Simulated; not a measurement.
## BHClOF: molecular dynamics (part 1 of 4)

BHClOF, computed with RKS PBE/def2-mTZVP.

It belongs to a series of runs on one base structure; here: dynamics from the last frame of an earlier run. Figures and captions count atoms from 1; the log counts them from 0 in places.

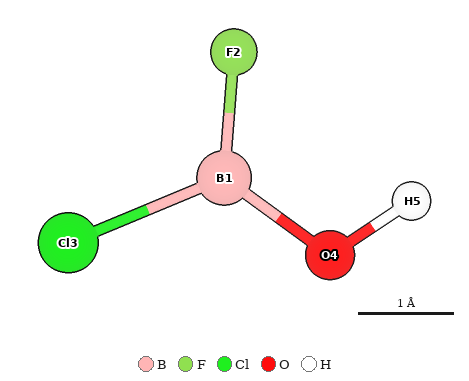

The input geometry (ball-and-stick view, seen on its broad side; atoms are numbered from 1 in the order of the input).

**Input**
```yaml
crystal:
  periodic: [false, false, false]
  atoms:
    - { symbol: B, position_ang: [0.006352, -0.118225, -0.030903] }
    - { symbol: F, position_ang: [0.040053, -0.224263, 1.293342] }
    - { symbol: Cl, position_ang: [1.553922, 0.215046, -0.853052] }
    - { symbol: O, position_ang: [-1.180069, -0.210644, -0.735517] }
    - { symbol: H, position_ang: [-1.975278, -0.2685, -0.082337] }
basis:
  gaussian: { orbitals: def2-mTZVP }
hamiltonian:
  xc: pbe
md:
  timestep: 0.5
  n_steps: 100
  ensemble: nvt_nose_hoover
  temperature: 300.0
  initial_velocities: maxwell_boltzmann
  seed: 34981
  nose_hoover: { tau: 100.0, chain_length: 1 }
```

Launched with:
```bash
dft run input.yaml --threads 1 --pin off --max-ram 2048MiB --backend cpu --events-out ev --progress --plain --runs-dir out
```

**Output**
```
Engine: dft, aarch64-unknown-linux-gnu
Functional definition: PBE
  parameter kappa = 0.804
  parameter beta = 0.06672455060314922
  exchange = pbe_x(kappa = kappa, mu = beta*pi^2/3)
  correlation = pbe_c(beta = beta)
742 factors; their error is unknown
mean field evaluation 1: about -17968.9023 eV, gradient 6.2e1 eV
mean field evaluation 2: about -17943.9288 eV, gradient 1.3e2 eV
mean field evaluation 4: about -17974.6839 eV, gradient 9.7e0 eV
mean field evaluation 8: about -17974.8069 eV, gradient 1.6e-1 eV
mean field evaluation 16: about -17974.7938 eV, gradient 2.8e-5 eV
mean field -17974.79379986 eV, -660.5614883921 hartree, gradient 2.8e-5 eV, S^2 0.000000; 0 other end points of the search recorded, 0 dependent functions left out
the calculation of the forces begins
reference -17974.79383385 eV, -660.5614896413 hartree; 20, 20 occupied and 67, 67 virtual orbitals, 742 factors
md step     0: t =     0.00 fs  T =   300.0 K  F+E_penalty+E_count = -17974.79379986 eV  E_kin = 0.116334 eV  conserved = -17974.67746586 eV  (25 SCF iters)
these checks for a lower state are left out or cut short: starts, cluster_reference, orbital_swaps, neighbouring_geometries, increment
742 factors; their error is unknown
mean field -17974.77076535 eV, -660.5606418895 hartree, gradient 2.6e-5 eV, S^2 0.000000; 0 other end points of the search recorded, 0 dependent functions left out
the calculation of the forces begins
reference -17974.77079937 eV, -660.5606431398 hartree; 20, 20 occupied and 67, 67 virtual orbitals, 742 factors
md step     1: t =     0.50 fs  T =   241.8 K  F+E_penalty+E_count = -17974.77076535 eV  E_kin = 0.093777 eV  conserved = -17974.67698815 eV  (28 SCF iters)
[... from here on the SCF iterations and repeated set-up lines of each step are left out, up to the last step ...]
md step     2: t =     1.00 fs  T =   214.9 K  F+E_penalty+E_count = -17974.76013951 eV  E_kin = 0.083351 eV  conserved = -17974.67678938 eV  (29 SCF iters)
md step     3: t =     1.50 fs  T =   227.5 K  F+E_penalty+E_count = -17974.76509797 eV  E_kin = 0.088218 eV  conserved = -17974.67688278 eV  (30 SCF iters)
md step     4: t =     2.00 fs  T =   275.7 K  F+E_penalty+E_count = -17974.78415153 eV  E_kin = 0.106900 eV  conserved = -17974.67725794 eV  (29 SCF iters)
md step     5: t =     2.50 fs  T =   344.3 K  F+E_penalty+E_count = -17974.81135912 eV  E_kin = 0.133502 eV  conserved = -17974.67786856 eV  (29 SCF iters)
md step     6: t =     3.00 fs  T =   409.2 K  F+E_penalty+E_count = -17974.83724520 eV  E_kin = 0.158675 eV  conserved = -17974.67858558 eV  (28 SCF iters)
md step     7: t =     3.50 fs  T =   443.4 K  F+E_penalty+E_count = -17974.85107864 eV  E_kin = 0.171951 eV  conserved = -17974.67914569 eV  (28 SCF iters)
md step     8: t =     4.00 fs  T =   428.0 K  F+E_penalty+E_count = -17974.84512586 eV  E_kin = 0.165962 eV  conserved = -17974.67918011 eV  (28 SCF iters)
md step     9: t =     4.50 fs  T =   365.4 K  F+E_penalty+E_count = -17974.82013993 eV  E_kin = 0.141707 eV  conserved = -17974.67844490 eV  (28 SCF iters)
md step    10: t =     5.00 fs  T =   286.9 K  F+E_penalty+E_count = -17974.78843998 eV  E_kin = 0.111238 eV  conserved = -17974.67720854 eV  (28 SCF iters)
md step    11: t =     5.50 fs  T =   239.6 K  F+E_penalty+E_count = -17974.76921744 eV  E_kin = 0.092895 eV  conserved = -17974.67632534 eV  (28 SCF iters)
md step    12: t =     6.00 fs  T =   255.9 K  F+E_penalty+E_count = -17974.77577970 eV  E_kin = 0.099237 eV  conserved = -17974.67654312 eV  (29 SCF iters)
md step    13: t =     6.50 fs  T =   327.9 K  F+E_penalty+E_count = -17974.80485385 eV  E_kin = 0.127169 eV  conserved = -17974.67768201 eV  (29 SCF iters)
md step    14: t =     7.00 fs  T =   413.4 K  F+E_penalty+E_count = -17974.83914734 eV  E_kin = 0.160299 eV  conserved = -17974.67884130 eV  (28 SCF iters)
md step    15: t =     7.50 fs  T =   466.8 K  F+E_penalty+E_count = -17974.86037362 eV  E_kin = 0.181034 eV  conserved = -17974.67932508 eV  (27 SCF iters)
md step    16: t =     8.00 fs  T =   466.3 K  F+E_penalty+E_count = -17974.85992821 eV  E_kin = 0.180824 eV  conserved = -17974.67907635 eV  (27 SCF iters)
md step    17: t =     8.50 fs  T =   417.8 K  F+E_penalty+E_count = -17974.84047127 eV  E_kin = 0.162004 eV  conserved = -17974.67842246 eV  (26 SCF iters)
md step    18: t =     9.00 fs  T =   344.6 K  F+E_penalty+E_count = -17974.81141695 eV  E_kin = 0.133643 eV  conserved = -17974.67771110 eV  (29 SCF iters)
md step    19: t =     9.50 fs  T =   274.3 K  F+E_penalty+E_count = -17974.78360367 eV  E_kin = 0.106368 eV  conserved = -17974.67715785 eV  (28 SCF iters)
md step    20: t =    10.00 fs  T =   228.9 K  F+E_penalty+E_count = -17974.76571397 eV  E_kin = 0.088766 eV  conserved = -17974.67685798 eV  (30 SCF iters)
md step    21: t =    10.50 fs  T =   220.7 K  F+E_penalty+E_count = -17974.76252832 eV  E_kin = 0.085585 eV  conserved = -17974.67684336 eV  (28 SCF iters)
md step    22: t =    11.00 fs  T =   250.3 K  F+E_penalty+E_count = -17974.77427764 eV  E_kin = 0.097050 eV  conserved = -17974.67711855 eV  (30 SCF iters)
md step    23: t =    11.50 fs  T =   306.3 K  F+E_penalty+E_count = -17974.79657104 eV  E_kin = 0.118792 eV  conserved = -17974.67766026 eV  (29 SCF iters)
md step    24: t =    12.00 fs  T =   367.2 K  F+E_penalty+E_count = -17974.82091804 eV  E_kin = 0.142411 eV  conserved = -17974.67837636 eV  (28 SCF iters)
md step    25: t =    12.50 fs  T =   405.5 K  F+E_penalty+E_count = -17974.83643298 eV  E_kin = 0.157242 eV  conserved = -17974.67904402 eV  (28 SCF iters)
md step    26: t =    13.00 fs  T =   397.3 K  F+E_penalty+E_count = -17974.83353276 eV  E_kin = 0.154072 eV  conserved = -17974.67929531 eV  (28 SCF iters)
md step    27: t =    13.50 fs  T =   336.8 K  F+E_penalty+E_count = -17974.80956067 eV  E_kin = 0.130593 eV  conserved = -17974.67878295 eV  (28 SCF iters)
md step    28: t =    14.00 fs  T =   247.0 K  F+E_penalty+E_count = -17974.77354337 eV  E_kin = 0.095764 eV  conserved = -17974.67757927 eV  (29 SCF iters)
md step    29: t =    14.50 fs  T =   174.5 K  F+E_penalty+E_count = -17974.74433729 eV  E_kin = 0.067684 eV  conserved = -17974.67644180 eV  (28 SCF iters)
md step    30: t =    15.00 fs  T =   161.3 K  F+E_penalty+E_count = -17974.73909166 eV  E_kin = 0.062562 eV  conserved = -17974.67631073 eV  (27 SCF iters)
md step    31: t =    15.50 fs  T =   212.0 K  F+E_penalty+E_count = -17974.75975028 eV  E_kin = 0.082218 eV  conserved = -17974.67730726 eV  (29 SCF iters)
md step    32: t =    16.00 fs  T =   290.2 K  F+E_penalty+E_count = -17974.79135198 eV  E_kin = 0.112533 eV  conserved = -17974.67858614 eV  (29 SCF iters)
md step    33: t =    16.50 fs  T =   347.1 K  F+E_penalty+E_count = -17974.81410022 eV  E_kin = 0.134589 eV  conserved = -17974.67926958 eV  (28 SCF iters)
md step    34: t =    17.00 fs  T =   353.5 K  F+E_penalty+E_count = -17974.81648517 eV  E_kin = 0.137091 eV  conserved = -17974.67914144 eV  (29 SCF iters)
md step    35: t =    17.50 fs  T =   310.7 K  F+E_penalty+E_count = -17974.79924334 eV  E_kin = 0.120475 eV  conserved = -17974.67850382 eV  (28 SCF iters)
md step    36: t =    18.00 fs  T =   240.8 K  F+E_penalty+E_count = -17974.77139117 eV  E_kin = 0.093365 eV  conserved = -17974.67775215 eV  (26 SCF iters)
md step    37: t =    18.50 fs  T =   172.4 K  F+E_penalty+E_count = -17974.74428200 eV  E_kin = 0.066850 eV  conserved = -17974.67715080 eV  (30 SCF iters)
md step    38: t =    19.00 fs  T =   129.4 K  F+E_penalty+E_count = -17974.72729847 eV  E_kin = 0.050194 eV  conserved = -17974.67682048 eV  (29 SCF iters)
md step    39: t =    19.50 fs  T =   125.3 K  F+E_penalty+E_count = -17974.72569047 eV  E_kin = 0.048606 eV  conserved = -17974.67679890 eV  (31 SCF iters)
md step    40: t =    20.00 fs  T =   161.0 K  F+E_penalty+E_count = -17974.73980531 eV  E_kin = 0.062432 eV  conserved = -17974.67708747 eV  (29 SCF iters)
md step    41: t =    20.50 fs  T =   224.6 K  F+E_penalty+E_count = -17974.76505094 eV  E_kin = 0.087110 eV  conserved = -17974.67765631 eV  (28 SCF iters)
md step    42: t =    21.00 fs  T =   293.6 K  F+E_penalty+E_count = -17974.79252041 eV  E_kin = 0.113833 eV  conserved = -17974.67840532 eV  (28 SCF iters)
md step    43: t =    21.50 fs  T =   339.0 K  F+E_penalty+E_count = -17974.81083239 eV  E_kin = 0.131453 eV  conserved = -17974.67910192 eV  (28 SCF iters)
md step    44: t =    22.00 fs  T =   336.2 K  F+E_penalty+E_count = -17974.81000162 eV  E_kin = 0.130361 eV  conserved = -17974.67936610 eV  (29 SCF iters)
md step    45: t =    22.50 fs  T =   278.9 K  F+E_penalty+E_count = -17974.78725902 eV  E_kin = 0.108145 eV  conserved = -17974.67884208 eV  (28 SCF iters)
md step    46: t =    23.00 fs  T =   191.0 K  F+E_penalty+E_count = -17974.75193127 eV  E_kin = 0.074055 eV  conserved = -17974.67760712 eV  (28 SCF iters)
md step    47: t =    23.50 fs  T =   120.6 K  F+E_penalty+E_count = -17974.72347744 eV  E_kin = 0.046771 eV  conserved = -17974.67644018 eV  (29 SCF iters)
md step    48: t =    24.00 fs  T =   111.0 K  F+E_penalty+E_count = -17974.71959008 eV  E_kin = 0.043027 eV  conserved = -17974.67629963 eV  (30 SCF iters)
md step    49: t =    24.50 fs  T =   167.2 K  F+E_penalty+E_count = -17974.74238579 eV  E_kin = 0.064826 eV  conserved = -17974.67730162 eV  (29 SCF iters)
md step    50: t =    25.00 fs  T =   252.5 K  F+E_penalty+E_count = -17974.77674861 eV  E_kin = 0.097916 eV  conserved = -17974.67858510 eV  (29 SCF iters)
md step    51: t =    25.50 fs  T =   317.6 K  F+E_penalty+E_count = -17974.80264636 eV  E_kin = 0.123145 eV  conserved = -17974.67926841 eV  (28 SCF iters)
md step    52: t =    26.00 fs  T =   332.7 K  F+E_penalty+E_count = -17974.80837375 eV  E_kin = 0.129016 eV  conserved = -17974.67914151 eV  (29 SCF iters)
md step    53: t =    26.50 fs  T =   298.5 K  F+E_penalty+E_count = -17974.79447730 eV  E_kin = 0.115766 eV  conserved = -17974.67851001 eV  (29 SCF iters)
md step    54: t =    27.00 fs  T =   236.7 K  F+E_penalty+E_count = -17974.76975742 eV  E_kin = 0.091803 eV  conserved = -17974.67776658 eV  (28 SCF iters)
md step    55: t =    27.50 fs  T =   175.4 K  F+E_penalty+E_count = -17974.74536413 eV  E_kin = 0.068017 eV  conserved = -17974.67717016 eV  (26 SCF iters)
md step    56: t =    28.00 fs  T =   138.1 K  F+E_penalty+E_count = -17974.73056459 eV  E_kin = 0.053561 eV  conserved = -17974.67683650 eV  (30 SCF iters)
md step    57: t =    28.50 fs  T =   138.5 K  F+E_penalty+E_count = -17974.73065008 eV  E_kin = 0.053693 eV  conserved = -17974.67679995 eV  (30 SCF iters)
md step    58: t =    29.00 fs  T =   177.9 K  F+E_penalty+E_count = -17974.74620903 eV  E_kin = 0.069004 eV  conserved = -17974.67706088 eV  (30 SCF iters)
md step    59: t =    29.50 fs  T =   245.9 K  F+E_penalty+E_count = -17974.77308911 eV  E_kin = 0.095370 eV  conserved = -17974.67759357 eV  (28 SCF iters)
md step    60: t =    30.00 fs  T =   321.1 K  F+E_penalty+E_count = -17974.80293384 eV  E_kin = 0.124522 eV  conserved = -17974.67831205 eV  (28 SCF iters)
md step    61: t =    30.50 fs  T =   375.7 K  F+E_penalty+E_count = -17974.82478167 eV  E_kin = 0.145703 eV  conserved = -17974.67901088 eV  (28 SCF iters)
md step    62: t =    31.00 fs  T =   384.6 K  F+E_penalty+E_count = -17974.82851459 eV  E_kin = 0.149140 eV  conserved = -17974.67934043 eV  (28 SCF iters)
md step    63: t =    31.50 fs  T =   338.6 K  F+E_penalty+E_count = -17974.81026212 eV  E_kin = 0.131316 eV  conserved = -17974.67894134 eV  (29 SCF iters)
md step    64: t =    32.00 fs  T =   256.9 K  F+E_penalty+E_count = -17974.77742676 eV  E_kin = 0.099634 eV  conserved = -17974.67781147 eV  (29 SCF iters)
md step    65: t =    32.50 fs  T =   184.1 K  F+E_penalty+E_count = -17974.74795402 eV  E_kin = 0.071378 eV  conserved = -17974.67661349 eV  (29 SCF iters)
md step    66: t =    33.00 fs  T =   164.6 K  F+E_penalty+E_count = -17974.74006830 eV  E_kin = 0.063821 eV  conserved = -17974.67629939 eV  (28 SCF iters)
md step    67: t =    33.50 fs  T =   209.9 K  F+E_penalty+E_count = -17974.75847961 eV  E_kin = 0.081411 eV  conserved = -17974.67713986 eV  (29 SCF iters)
md step    68: t =    34.00 fs  T =   289.4 K  F+E_penalty+E_count = -17974.79054118 eV  E_kin = 0.112228 eV  conserved = -17974.67840940 eV  (29 SCF iters)
md step    69: t =    34.50 fs  T =   354.7 K  F+E_penalty+E_count = -17974.81660007 eV  E_kin = 0.137530 eV  conserved = -17974.67920051 eV  (29 SCF iters)
md step    70: t =    35.00 fs  T =   372.5 K  F+E_penalty+E_count = -17974.82348108 eV  E_kin = 0.144453 eV  conserved = -17974.67919538 eV  (29 SCF iters)
md step    71: t =    35.50 fs  T =   339.1 K  F+E_penalty+E_count = -17974.80992331 eV  E_kin = 0.131494 eV  conserved = -17974.67863057 eV  (29 SCF iters)
md step    72: t =    36.00 fs  T =   273.4 K  F+E_penalty+E_count = -17974.78366466 eV  E_kin = 0.106004 eV  conserved = -17974.67789096 eV  (30 SCF iters)
md step    73: t =    36.50 fs  T =   203.1 K  F+E_penalty+E_count = -17974.75574262 eV  E_kin = 0.078740 eV  conserved = -17974.67725573 eV  (27 SCF iters)
md step    74: t =    37.00 fs  T =   153.2 K  F+E_penalty+E_count = -17974.73600242 eV  E_kin = 0.059412 eV  conserved = -17974.67686139 eV  (30 SCF iters)
md step    75: t =    37.50 fs  T =   139.8 K  F+E_penalty+E_count = -17974.73068955 eV  E_kin = 0.054222 eV  conserved = -17974.67675537 eV  (30 SCF iters)
md step    76: t =    38.00 fs  T =   167.3 K  F+E_penalty+E_count = -17974.74150090 eV  E_kin = 0.064861 eV  conserved = -17974.67694633 eV  (30 SCF iters)
md step    77: t =    38.50 fs  T =   227.7 K  F+E_penalty+E_count = -17974.76538895 eV  E_kin = 0.088302 eV  conserved = -17974.67741871 eV  (30 SCF iters)
md step    78: t =    39.00 fs  T =   302.2 K  F+E_penalty+E_count = -17974.79490683 eV  E_kin = 0.117168 eV  conserved = -17974.67810628 eV  (30 SCF iters)
md step    79: t =    39.50 fs  T =   363.8 K  F+E_penalty+E_count = -17974.81947867 eV  E_kin = 0.141056 eV  conserved = -17974.67883481 eV  (28 SCF iters)
md step    80: t =    40.00 fs  T =   385.7 K  F+E_penalty+E_count = -17974.82837949 eV  E_kin = 0.149559 eV  conserved = -17974.67928119 eV  (29 SCF iters)
md step    81: t =    40.50 fs  T =   354.0 K  F+E_penalty+E_count = -17974.81581356 eV  E_kin = 0.137259 eV  conserved = -17974.67906207 eV  (30 SCF iters)
md step    82: t =    41.00 fs  T =   280.9 K  F+E_penalty+E_count = -17974.78642606 eV  E_kin = 0.108912 eV  conserved = -17974.67805996 eV  (29 SCF iters)
md step    83: t =    41.50 fs  T =   206.6 K  F+E_penalty+E_count = -17974.75633814 eV  E_kin = 0.080117 eV  conserved = -17974.67679742 eV  (27 SCF iters)
md step    84: t =    42.00 fs  T =   178.4 K  F+E_penalty+E_count = -17974.74482539 eV  E_kin = 0.069180 eV  conserved = -17974.67624580 eV  (28 SCF iters)
md step    85: t =    42.50 fs  T =   216.3 K  F+E_penalty+E_count = -17974.76014156 eV  E_kin = 0.083878 eV  conserved = -17974.67689121 eV  (29 SCF iters)
md step    86: t =    43.00 fs  T =   296.9 K  F+E_penalty+E_count = -17974.79262093 eV  E_kin = 0.115114 eV  conserved = -17974.67817146 eV  (28 SCF iters)
md step    87: t =    43.50 fs  T =   372.0 K  F+E_penalty+E_count = -17974.82265558 eV  E_kin = 0.144245 eV  conserved = -17974.67912196 eV  (29 SCF iters)
md step    88: t =    44.00 fs  T =   403.1 K  F+E_penalty+E_count = -17974.83483583 eV  E_kin = 0.156325 eV  conserved = -17974.67927586 eV  (29 SCF iters)
md step    89: t =    44.50 fs  T =   380.4 K  F+E_penalty+E_count = -17974.82549660 eV  E_kin = 0.147523 eV  conserved = -17974.67878931 eV  (29 SCF iters)
md step    90: t =    45.00 fs  T =   319.5 K  F+E_penalty+E_count = -17974.80108629 eV  E_kin = 0.123896 eV  conserved = -17974.67805076 eV  (30 SCF iters)
md step    91: t =    45.50 fs  T =   247.7 K  F+E_penalty+E_count = -17974.77253243 eV  E_kin = 0.096055 eV  conserved = -17974.67737297 eV  (30 SCF iters)
md step    92: t =    46.00 fs  T =   191.6 K  F+E_penalty+E_count = -17974.75029363 eV  E_kin = 0.074298 eV  conserved = -17974.67691994 eV  (27 SCF iters)
md step    93: t =    46.50 fs  T =   169.5 K  F+E_penalty+E_count = -17974.74153025 eV  E_kin = 0.065726 eV  conserved = -17974.67675266 eV  (30 SCF iters)
md step    94: t =    47.00 fs  T =   188.3 K  F+E_penalty+E_count = -17974.74892002 eV  E_kin = 0.073009 eV  conserved = -17974.67688510 eV  (30 SCF iters)
md step    95: t =    47.50 fs  T =   242.5 K  F+E_penalty+E_count = -17974.77034791 eV  E_kin = 0.094047 eV  conserved = -17974.67730720 eV  (30 SCF iters)
md step    96: t =    48.00 fs  T =   315.2 K  F+E_penalty+E_count = -17974.79913731 eV  E_kin = 0.122221 eV  conserved = -17974.67796567 eV  (29 SCF iters)
md step    97: t =    48.50 fs  T =   380.4 K  F+E_penalty+E_count = -17974.82510085 eV  E_kin = 0.147493 eV  conserved = -17974.67870999 eV  (29 SCF iters)
md step    98: t =    49.00 fs  T =   410.2 K  F+E_penalty+E_count = -17974.83716639 eV  E_kin = 0.159086 eV  conserved = -17974.67924072 eV  (29 SCF iters)
```

Time and hardware: the PBE/def2-mTZVP dynamics run behind this (5 atoms in its input) took 2.6 min of wall time on one thread of Arm Neoverse V2, with a peak memory of 0.13 GiB. The host was shared with other jobs. The program was a development build.
